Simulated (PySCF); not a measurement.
# C2H6SZn: excited-state calculation

C2H6SZn (ZnMe(SMe)), computed with TDDFT PBE0/def2-SVPD, vertical, gas phase, core orbitals frozen in the response (PySCF 2.14.0).

The geometry comes from this level: PBE0-D3(BJ)/def2-SVP. It belongs to a series of runs on one base structure; here: one ligand: Me to SMe.

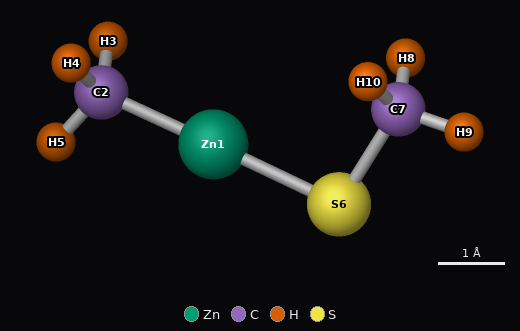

*The input geometry (ball-and-stick view, seen at a tilt; atoms are numbered from 1 in the order of the input). Sticks mark near contacts.*

Bond lengths as drawn: C–H 1.10 Å, C–S 1.83 Å, C–Zn 1.94 Å and S–Zn 2.19 Å.

## Input file
```
{"job": {"kind": "uv", "xc": "PBE0", "basis": "def2-SVPD", "ip": false, "nstates": 15}, "charge": 0, "multiplicity": 1}
Zn     0.335874    -0.764777     0.355875
C      0.345530    -0.797624     2.295147
H     -0.674366    -0.702618     2.700001
H      0.951909     0.025681     2.704509
H      0.768693    -1.744384     2.666968
S      0.339229    -0.748545    -1.831722
C     -0.374539     0.906539    -2.148269
H     -1.394448     1.005638    -1.749681
H     -0.426463     1.027338    -3.239457
H      0.253229     1.716012    -1.748970
```

The first line tells a small driver script what to run in PySCF; the rest is the geometry in Å.

Launched with:
```bash
OMP_NUM_THREADS=1 python <driver script> task.json out
```

## Log
```
coarse grid: 38952 points
cycle   1  E = -2256.4481120053  dE = -2.986e-01  |g| = 6.492e-01  |ddm| = 3.996e+00
cycle   2  E = -2256.3728551990  dE =  7.526e-02  |g| = 9.428e-01  |ddm| = 2.764e+00
cycle   3  E = -2256.5278812646  dE = -1.550e-01  |g| = 5.224e-02  |ddm| = 1.698e+00
cycle   4  E = -2256.5283101441  dE = -4.289e-04  |g| = 2.187e-02  |ddm| = 1.058e-01
cycle   5  E = -2256.5284233752  dE = -1.132e-04  |g| = 4.949e-03  |ddm| = 3.445e-02
cycle   6  E = -2256.5284294404  dE = -6.065e-06  |g| = 1.201e-03  |ddm| = 9.465e-03
final grid: 79432 points
cycle   7  E = -2256.5284354065  dE =  2.730e-07  |g| = 1.558e-03  |ddm| = 5.636e-03
cycle   8  E = -2256.5284347798  dE =  6.267e-07  |g| = 2.161e-03  |ddm| = 5.883e-03
cycle   9  E = -2256.5284361040  dE = -1.324e-06  |g| = 8.457e-05  |ddm| = 3.374e-03
cycle  10  E = -2256.5284361058  dE = -1.770e-09  |g| = 1.551e-05  |ddm| = 1.332e-04
cycle  11  E = -2256.5284361058  dE = -3.547e-11  |g| = 4.724e-06  |ddm| = 3.464e-05
```

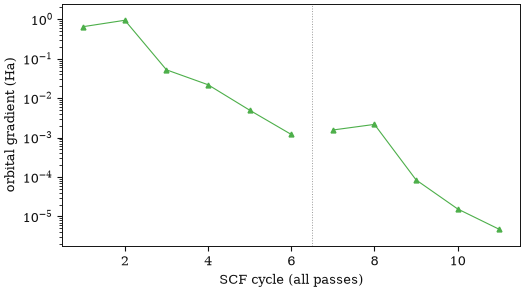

*Convergence of the self-consistent field: orbital gradient against the SCF cycle. The dotted line marks the change from a coarse to the final integration grid.*

The first 6 cycles use a coarse grid, the final grid takes over at cycle 7, and the field converges after 11 cycles in all.

```
converged SCF energy = -2256.5284361058

Static polarisability (au): isotropic 73.734, principal 58.454 65.340 97.408

Singlet excitations
state   eV       nm        f      main configurations
  1   4.6205    268.3   0.00105   H->L 0.98
  2   5.0528    245.4   0.02595   H->L+1 0.98
  3   5.4416    227.8   0.00768   H->L+2 0.73, H-1->L 0.25
  4   5.6800    218.3   0.01636   H-1->L 0.65, H->L+2 0.17, H-1->L+1 0.16
  5   6.1567    201.4   0.00079   H-1->L+2 0.98
  6   6.3480    195.3   0.43118   H-1->L+1 0.79, H-1->L 0.09
  7   6.5808    188.4   0.00540   H->L+3 0.77, H->L+4 0.20
  8   6.6897    185.3   0.01341   H->L+4 0.72, H->L+3 0.20
  9   7.1510    173.4   0.01846   H-2->L 0.91
 10   7.3375    169.0   0.02872   H-2->L+1 0.66, H-1->L+3 0.27
 11   7.4028    167.5   0.00151   H->L+6 0.51, H->L+5 0.35
 12   7.5044    165.2   0.00022   H->L+5 0.54, H->L+6 0.33
 13   7.5791    163.6   0.00796   H-1->L+3 0.55, H-1->L+4 0.20, H-2->L+1 0.13
 14   7.6775    161.5   0.01645   H->L+7 0.78, H-1->L+4 0.17
 15   7.7190    160.6   0.11675   H-1->L+4 0.49, H->L+7 0.17, H-2->L+1 0.15

Triplet excitations (Tamm-Dancoff, eV): 4.4107 4.7271 4.9377 5.2416
```

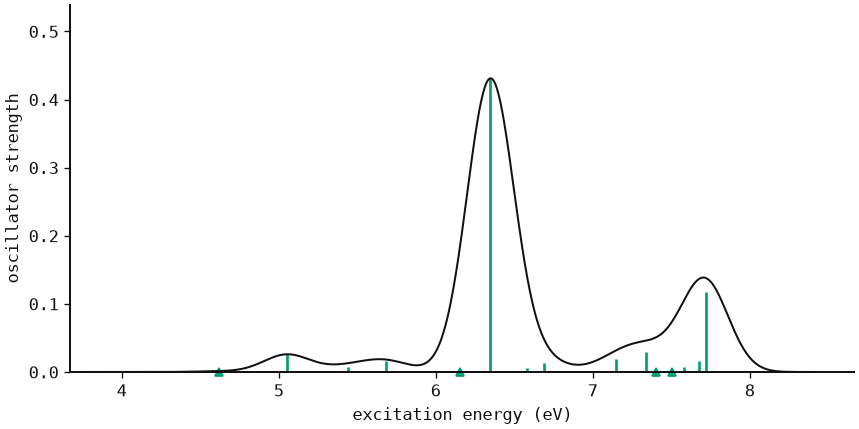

*Computed excitations as sticks (degenerate states added up, dark ones marked on the axis), with a Gaussian envelope of 0.35 eV full width at half maximum, scaled to the tallest.*

Of the 15 states the lowest lies at 4.62 eV (f = 0.001); the strongest line is at 6.35 eV, or 195 nm (f = 0.431).

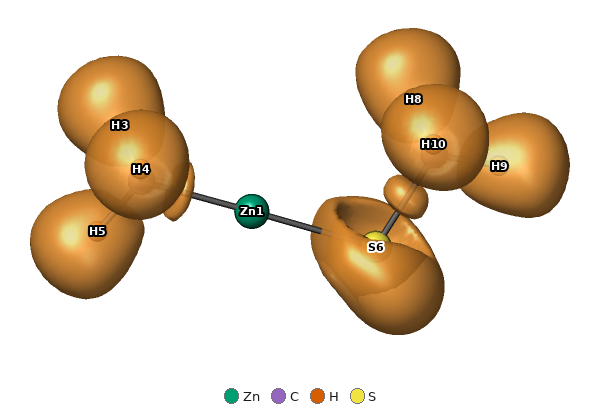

*Isosurface of the ELF at 0.8 (orange), seen at a tilt. Only the valence region is drawn (cores and ρ < 0.01 e/Å³ removed).*

Profiles from the grid: C–S (1.83 Å): the ELF peaks at about 0.90 between the atoms, as expected for localised, shared-pair bonding. C–Zn (1.94 Å): the ELF peaks at about 0.90 in the valence shell of C, 0.7 Å from its nucleus, and is about 0.45 at the midpoint.

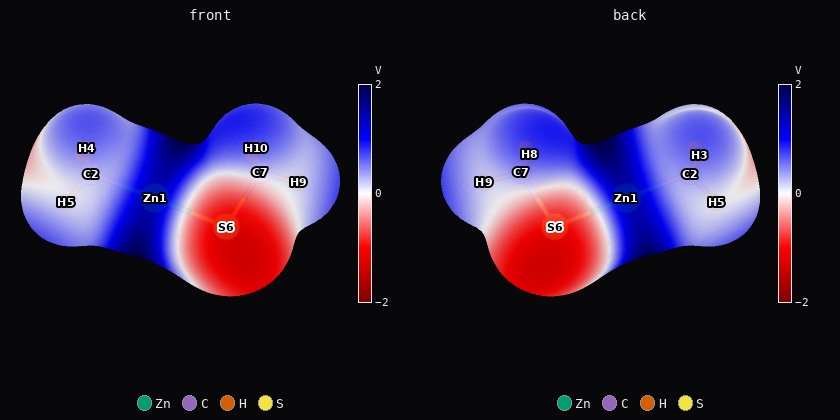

*The molecular electrostatic potential painted on the density surface at 0.002 e/bohr³, seen face on and from behind; the colour scale runs from red (negative) to blue (positive).*

Its dipole moment is 1.85 D.

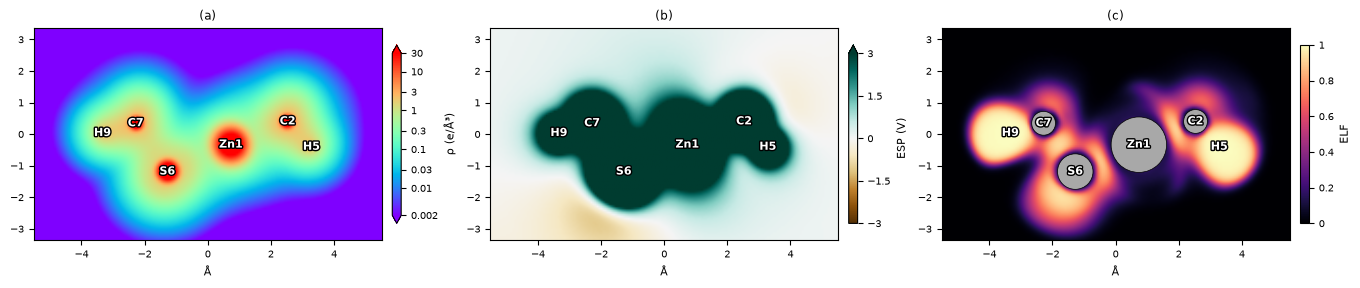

*(a) electron density; (b) electrostatic potential; (c) ELF on the plane of atoms Zn1, C2 and H5. Grey discs, where drawn, cover atomic cores.*

Atoms in the plane: Zn, C, H and S. C–Zn (1.94 Å): ρ is about 0.75 e/Å³ halfway; the ELF peaks at about 0.90 in the valence shell of C, 0.7 Å from its nucleus, and is about 0.45 at the midpoint.

## Results in brief

| quantity | value |
| --- | --- |
| outcome | converged |
| total energy | −2256.528436 hartree |
| HOMO | −6.55 eV |
| LUMO | −0.57 eV |
| dipole moment | 1.85 D |
| mean polarisability | 73.73 a.u. |
| lowest singlet excitation | 4.62 eV |
| hardware | 1 CPU thread, shared host |
| wall time | 20 s |
| peak memory | 0.74 GiB |

Hardware: one thread of Intel Xeon 6975P-C. The machine was shared with other jobs.
